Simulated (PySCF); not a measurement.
Single-point calculation, with input and output: C2H7Ga (charge +1)

System: C2H7Ga, charge +1, multiplicity 2.
Method: PBE0/def2-SVP, UKS (PySCF 2.14.0).

The geometry is that of the parent species in another charge or spin state. The geometry comes from this level: PBE0-D4/def2-TZVP.

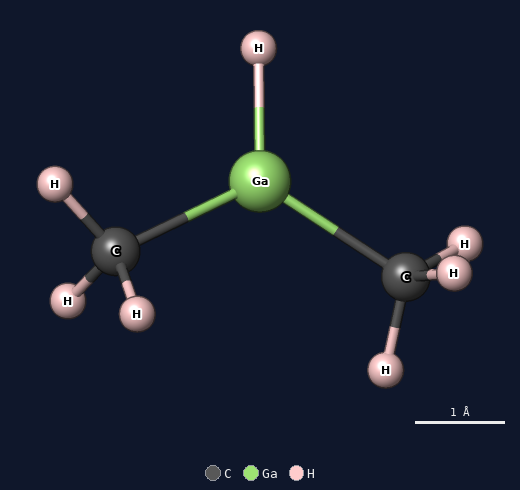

The input geometry (ball-and-stick view, seen at a tilt). Sticks mark near contacts. Bond lengths as drawn: C–Ga 1.97 Å, C–H 1.09 to 1.10 Å and Ga–H 1.58 Å.

### The input (calc.py)
```python
from pyscf import gto, dft

system = gto.Mole()
system.atom = [
    ('C', (-1.063400, 1.142800, -0.711800)),
    ('Ga', (0.649000, 0.266100, -0.281300)),
    ('C', (0.681500, -1.321500, 0.886900)),
    ('H', (-1.533700, 0.614200, -1.548200)),
    ('H', (-0.935400, 2.183800, -1.011500)),
    ('H', (-1.759700, 1.095200, 0.128600)),
    ('H', (1.997300, 0.836500, -0.872600)),
    ('H', (0.687700, -0.994000, 1.932300)),
    ('H', (1.569300, -1.935900, 0.730500)),
    ('H', (-0.209600, -1.938300, 0.750100)),
]
system.spin = 1
system.charge = 1
system.verbose = 3
system.basis = 'def2-svp'
system.max_memory = 1860
system.build()

mf = dft.UKS(system)
mf.xc = 'pbe0'
mf.conv_tol = 1e-10
mf.grids.level = 5
mf.kernel()
if not mf.converged:
    mf = mf.newton().run(mf.mo_coeff, mf.mo_occ)

energy = mf.e_tot
print('E = %.10f Eh' % energy)
```

Command:
```bash
OMP_NUM_THREADS=1 python calc.py
```

### Log
```
WARN: HOMO -0.317574450382325 >= LUMO -0.317574450382319

converged SCF energy = -2004.23990244781  <S^2> = 0.76019739  2S+1 = 2.0101715
E = -2004.2399024478 Eh
```

### Results in brief

| quantity | value |
| --- | --- |
| outcome | converged |
| total energy | −2004.239902 hartree |
| basis functions | 95 |
| ⟨S²⟩ | 0.760 |
| hardware | 1 thread of Arm Neoverse V2, 24 GiB of memory available, shared host |
| wall time | 65 s |
| peak memory | 0.51 GiB |

### Remarks

Further notes kept with the run: dipole of an ion depends on the origin.
